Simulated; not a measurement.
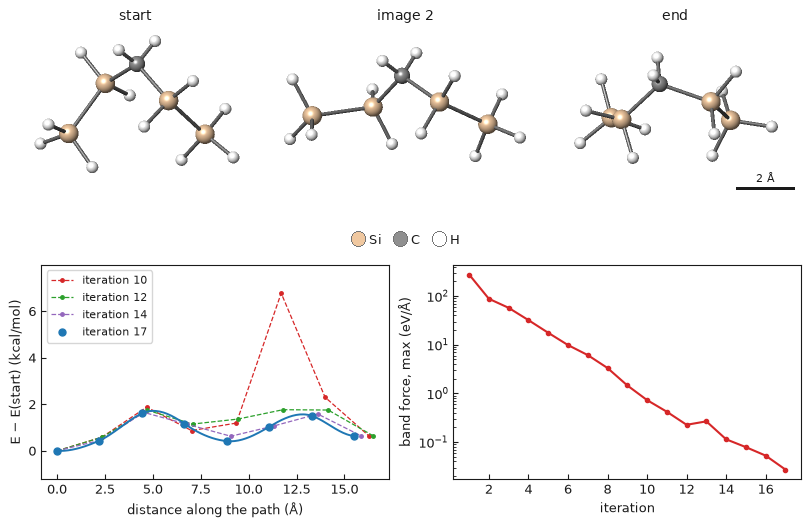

A nudged-elastic-band calculation for CH₁₂Si₄. Images are numbered from 0 (start) to 7 (end). The plot follows the band through its iterations. Style: ball-and-stick. Shown at a tilt.

Theory: RKS B3LYP-D4/STO-3G. Settings: 6 movable images; no climbing image; force threshold 0.03 eV/Å; iteration limit 35; starting path through a guess of the saddle point.

**Judge this run.**

The run is converged, with reservations. The band converged in 17 iterations. The largest component of the band force went from 280 to 0.027 eV/Å. No image climbed, so unless symmetry puts the highest image on the saddle point, the true maximum along this path can be higher. The first iteration put the highest image at 5743.58 kcal/mol. Relative to the start the highest point is image 2 at +1.61 kcal/mol and the end lies at +0.64 kcal/mol, but the profile dips to +0.42 kcal/mol at image 4 on the way, so the process runs in steps.

Limits of the set-up: STO-3G is a minimal basis, so the numbers are rough.

Cost: the B3LYP-D4/STO-3G path search behind this (17 atoms in its input) took 6.6 min on one thread of Arm Neoverse V2. Launch command: `dft run input.yaml --threads 1 --pin off --max-ram 2048MiB --backend cpu --events-out ev --progress --plain --runs-dir out`. The host was shared with other jobs. The program was a development build.
